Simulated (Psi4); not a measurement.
# C3H2O− (SMILES [O-][C]1C=C1) at 4 levels

We compute a comparison of 4 runs (U-r2SCAN/aug-cc-pVDZ, U-revPBE/aug-cc-pVDZ, UM06-L/aug-cc-pVDZ, UTPSS/aug-cc-pVDZ) of C3H2O−. 

The calculation is run with Psi4 1.11.

**1. Starting point**

The species is C3H2O− (6 atoms), meant as a doublet with charge -1. As SMILES, `[O-][C]1C=C1`. One bond was lengthened or shortened from a relaxed shape.

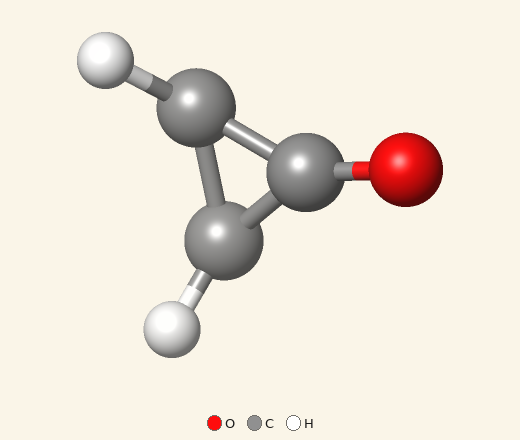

Viewed from a chosen angle; oxygen red, carbon grey, hydrogen white.

**2. Energy and forces at U-r2SCAN/aug-cc-pVDZ (run 1)**

Contents of job.in:

```
memory 1600 mb

molecule m {
  -1 2
  O
  C 1 1.237894
  C 2 1.412007 1 148.23906
  C 2 1.410311 1 148.22219 3 177.15141
  H 3 1.2579 2 130.58356 1 -61.82251
  H 4 1.093363 2 130.94323 1 61.51099
  symmetry c1
  no_reorient
  no_com
}

set reference uks
set puream true
set e_convergence 1e-09
set d_convergence 1e-08
set scf_type pk
set dft_radial_points 99
set dft_spherical_points 590
set maxiter 200

result, w = gradient('r2scan/aug-cc-pVDZ', return_wfn=True)
oeprop(w, 'MULLIKEN_CHARGES', 'MAYER_INDICES', 'WIBERG_LOWDIN_INDICES')
print_variables()
```

The run is started by

```console
$ psi4 -n 1 job.in job.out
```

job.out:

```text
[...]
  Running in c1 symmetry.
[...]
  Nuclear repulsion =   93.733877990997840
[...]
  Multiplicity = 2
[...]
  Nalpha       = 15
  Nbeta        = 14
[...]
    Number of basis functions: 110
[...]
   @UKS iter   1:  -190.04882969328642   -6.28817e-02   8.29456e-03 DIIS/ADIIS
[...]
   @UKS iter  17:  -190.55200956647863   -8.81073e-13   3.72800e-09 DIIS
[...]
   @S^2 Observed:                7.669104231E-01
[...]
    Orbital Energies [Eh]
    ---------------------
    Alpha Occupied:
       1A    -18.743545     2A     -9.919937     3A     -9.862821
       4A     -9.851629     5A     -0.776232     6A     -0.625392
       7A     -0.337187     8A     -0.279931     9A     -0.221496
      10A     -0.170905    11A     -0.158791    12A     -0.098473
      13A     -0.048916    14A     -0.005552    15A      0.068736
    Alpha Virtual:
      16A      0.124538    17A      0.134581    18A      0.169163
      19A      0.170659    20A      0.199193    21A      0.210514
      22A      0.220309    23A      0.228661    24A      0.238676
      25A      0.246723    26A      0.252207    27A      0.259595
[...]
  @UKS Final Energy:  -190.55200956647863
   => Energetics <=
    Nuclear Repulsion Energy =             93.7338779909978399
    One-Electron Energy =                -449.8753406401739312
    Two-Electron Energy =                 191.1837064140070197
    DFT Exchange-Correlation Energy =     -25.5942533313095559
    Empirical Dispersion Energy =           0.0000000000000000
    VV10 Nonlocal Energy =                  0.0000000000000000
    Total Energy =                       -190.5520095664786311
[...]
 Multipole Moments:
 ------------------------------------------------------------------------------------
     Multipole            Electronic (a.u.)      Nuclear  (a.u.)        Total (a.u.)
 ------------------------------------------------------------------------------------
 L = 1.  Multiply by 2.5417464519 to convert [e a0] to [Debye]
 Dipole X            :          0.8648141           -1.3642947           -0.4994805
 Dipole Y            :          0.2485560           -0.0610804            0.1874756
 Dipole Z            :         -2.4478934            2.6223377            0.1744443
 Magnitude           :                                                    0.5613009
[...]
  -Total Gradient:
     Atom            X                  Y                   Z
    ------   -----------------  -----------------  -----------------
       1        0.005838318057    -0.000727991209     0.008266882150
       2       -0.011042473658     0.000743568155     0.016441341814
       3        0.035407002287     0.044478868075    -0.034082686324
       4        0.004600113498    -0.002313425760    -0.009545449458
       5       -0.035636114402    -0.036355519791     0.021284937850
       6        0.001116828162    -0.005768238406    -0.002131873335
[...]
  Mulliken Charges: (a.u.)
   Center  Symbol    Alpha    Beta     Spin     Total
       1     O     4.31132  4.33586 -0.02454 -0.64718
       2     C     2.77040  2.83620 -0.06580  0.39341
       3     C     3.38203  2.80114  0.58088 -0.18317
       4     C     3.12239  2.60112  0.52127  0.27648
       5     H     0.64902  0.63268  0.01634 -0.28170
       6     H     0.76484  0.79299 -0.02815 -0.55784
   Total alpha = 15.00000, Total beta = 14.00000, Total charge = -1.00000
  Mayer Bond Indices:
[...]
```

It took 98 s on 1 thread of Intel Xeon Platinum 8488C (Sapphire Rapids), shared host; peak memory 0.54 GiB.

**3. The energy at U-revPBE/aug-cc-pVDZ (run 2)**

Contents of input.in:

```
memory 1600 MB

molecule geom {
  -1 2
  O      0.285520    -1.671436     1.159966
  C     -0.058440    -0.764706     0.390606
  C      0.162800    -0.065606    -0.816074
  C     -0.967620     0.269914     0.087406
  H      1.152460     0.608270    -1.201790
  H     -1.220220     1.184044     0.631466
  units angstrom
  symmetry c1
}

set {
  reference            uks
  puream               true
  e_convergence        1e-09
  d_convergence        1e-08
  scf_type             pk
  dft_radial_points    99
  dft_spherical_points 590
  maxiter              200
}

energy("revpbe/aug-cc-pVDZ")
print_variables()
```

The run is started by

```console
$ psi4 input.in input.out -n 1
```

input.out:

```text
[...]
  Running in c1 symmetry.
[...]
  Nuclear repulsion =   93.733864006650066
[...]
  Multiplicity = 2
[...]
  Nalpha       = 15
  Nbeta        = 14
[...]
    Number of basis functions: 110
[...]
   @UKS iter   1:  -190.03321165857773    6.43513e-02   8.80163e-03 ADIIS/DIIS
[...]
   @UKS iter  15:  -190.61442186425350   -1.73372e-12   7.19031e-09 DIIS
[...]
   @S^2 Observed:                7.579122571E-01
[...]
    Orbital Energies [Eh]
    ---------------------
    Alpha Occupied:
       1A    -18.559639     2A     -9.777776     3A     -9.724517
       4A     -9.714203     5A     -0.730809     6A     -0.587582
       7A     -0.311393     8A     -0.259021     9A     -0.205003
      10A     -0.157880    11A     -0.145399    12A     -0.088778
      13A     -0.039304    14A      0.002766    15A      0.077390
    Alpha Virtual:
      16A      0.101877    17A      0.111128    18A      0.145376
      19A      0.153340    20A      0.173529    21A      0.187117
      22A      0.195390    23A      0.202128    24A      0.211089
      25A      0.218198    26A      0.224879    27A      0.231536
[...]
  @UKS Final Energy:  -190.61442186425350
   => Energetics <=
    Nuclear Repulsion Energy =             93.7338640066500659
    One-Electron Energy =                -449.7507407216160118
    Two-Electron Energy =                 191.0450268508304248
    DFT Exchange-Correlation Energy =     -25.6425720001179585
    Empirical Dispersion Energy =           0.0000000000000000
    VV10 Nonlocal Energy =                  0.0000000000000000
    Total Energy =                       -190.6144218642535009
[...]
 Multipole Moments:
 ------------------------------------------------------------------------------------
     Multipole            Electronic (a.u.)      Nuclear  (a.u.)        Total (a.u.)
 ------------------------------------------------------------------------------------
 L = 1.  Multiply by 2.5417464519 to convert [e a0] to [Debye]
 Dipole X            :         -0.0534964            0.1418150            0.0883185
 Dipole Y            :         -2.3724555            2.7738331            0.4013776
 Dipole Z            :          1.3079476           -1.0136197            0.2943279
 Magnitude           :                                                    0.5055028
[...]
```

It took 38 s on 1 thread of Intel Xeon Platinum 8488C (Sapphire Rapids), shared host; peak memory 0.54 GiB.

Run 3 isn't shown in full; the table further down has it.

**4. Energy and forces at UTPSS/aug-cc-pVDZ (run 4)**

Contents of c3h2o.dat:

```
memory 1.6 GB

molecule {
  -1 2
  O      0.285520    -1.671436     1.159966
  C     -0.058440    -0.764706     0.390606
  C      0.162800    -0.065606    -0.816074
  C     -0.967620     0.269914     0.087406
  H      1.152460     0.608270    -1.201790
  H     -1.220220     1.184044     0.631466
  symmetry c1
  no_reorient
  no_com
}

set {
  reference uks
  puream true
  e_convergence 1e-09
  d_convergence 1e-08
  scf_type pk
  dft_radial_points 99
  dft_spherical_points 590
  maxiter 200
}

gradient('tpss/aug-cc-pVDZ')
```

The run is started by

```console
$ psi4 c3h2o.dat c3h2o.out -n 1
```

c3h2o.out:

```text
[...]
  Running in c1 symmetry.
[...]
  Nuclear repulsion =   93.733864006650066
[...]
  Multiplicity = 2
[...]
  Nalpha       = 15
  Nbeta        = 14
[...]
    Number of basis functions: 110
[...]
   @UKS iter   1:  -190.13427107034613    1.39239e-02   8.67476e-03 ADIIS/DIIS
[...]
   @UKS iter  17:  -190.69046553423468   -9.66338e-13   1.12418e-09 DIIS
[...]
   @S^2 Observed:                7.613826794E-01
[...]
    Orbital Energies [Eh]
    ---------------------
    Alpha Occupied:
       1A    -18.677863     2A     -9.867124     3A     -9.813394
       4A     -9.802808     5A     -0.745034     6A     -0.595257
       7A     -0.321455     8A     -0.266476     9A     -0.208538
      10A     -0.160695    11A     -0.149261    12A     -0.090062
      13A     -0.040863    14A      0.000307    15A      0.074984
    Alpha Virtual:
      16A      0.108033    17A      0.116975    18A      0.151583
      19A      0.158942    20A      0.178713    21A      0.193198
      22A      0.201086    23A      0.207818    24A      0.217093
      25A      0.224108    26A      0.230978    27A      0.237799
[...]
  @UKS Final Energy:  -190.69046553423468
   => Energetics <=
    Nuclear Repulsion Energy =             93.7338640066500659
    One-Electron Energy =                -449.8857228859667430
    Two-Electron Energy =                 191.2039269889804700
    DFT Exchange-Correlation Energy =     -25.7425336438984402
    Empirical Dispersion Energy =           0.0000000000000000
    VV10 Nonlocal Energy =                  0.0000000000000000
    Total Energy =                       -190.6904655342346757
[...]
 Multipole Moments:
 ------------------------------------------------------------------------------------
     Multipole            Electronic (a.u.)      Nuclear  (a.u.)        Total (a.u.)
 ------------------------------------------------------------------------------------
 L = 1.  Multiply by 2.5417464519 to convert [e a0] to [Debye]
 Dipole X            :          5.9059787           -5.5995609            0.3064178
 Dipole Y            :         29.7878742          -28.2354601            1.5524142
 Dipole Z            :        -12.8406597           12.6253207           -0.2153390
 Magnitude           :                                                    1.5969510
[...]
  -Total Gradient:
     Atom            X                  Y                   Z
    ------   -----------------  -----------------  -----------------
       1       -0.008417917798     0.010255534156    -0.015300714339
       2        0.002375661048     0.017507519529    -0.003190800435
       3       -0.045189739974    -0.037311812298     0.036844669672
       4        0.005986542233    -0.013502518005     0.003018059650
       5        0.040413015167     0.027971747386    -0.017669544545
       6        0.004832354137    -0.004920859988    -0.003702000292
[...]
```

It took 1.8 min on 1 thread of Intel Xeon Platinum 8488C (Sapphire Rapids), shared host; peak memory 0.54 GiB.

**5. All runs side by side**

| run | level | task | energy (Eh) | HOMO energy (eV) | LUMO energy (eV) | ⟨S²⟩ | wall time |
| --- | --- | --- | --- | --- | --- | --- | --- |
| 1 | U-r2SCAN/aug-cc-pVDZ | gradient | -190.552010 | 1.87 | 3.39 | 0.767 | 98 s |
| 2 | U-revPBE/aug-cc-pVDZ | energy | -190.614422 | 2.11 | 2.77 | 0.758 | 38 s |
| 3 | UM06-L/aug-cc-pVDZ | gradient | -190.633246 | 2.23 | 3.17 | 0.763 | 87 s |
| 4 | UTPSS/aug-cc-pVDZ | gradient | -190.690466 | 2.04 | 2.94 | 0.761 | 1.8 min |

**6. What came out**

```
                                 quantity          value
                      run 4: total energy  -190.69047 Eh
run 4: HOMO energy (highest over α and β)        2.04 eV
 run 4: LUMO energy (lowest over α and β)        2.94 eV
                              run 4: ⟨S²⟩          0.761
          run 4: largest force on an atom     3.560 eV/Å
```

What this shows: Totals of different functionals can't be ranked against each other. In runs 1, 2, 3, 4 the HOMO lies above zero, so the outermost electron may be held by the basis alone. All runs together took 5.5 min, the longest 1.8 min.
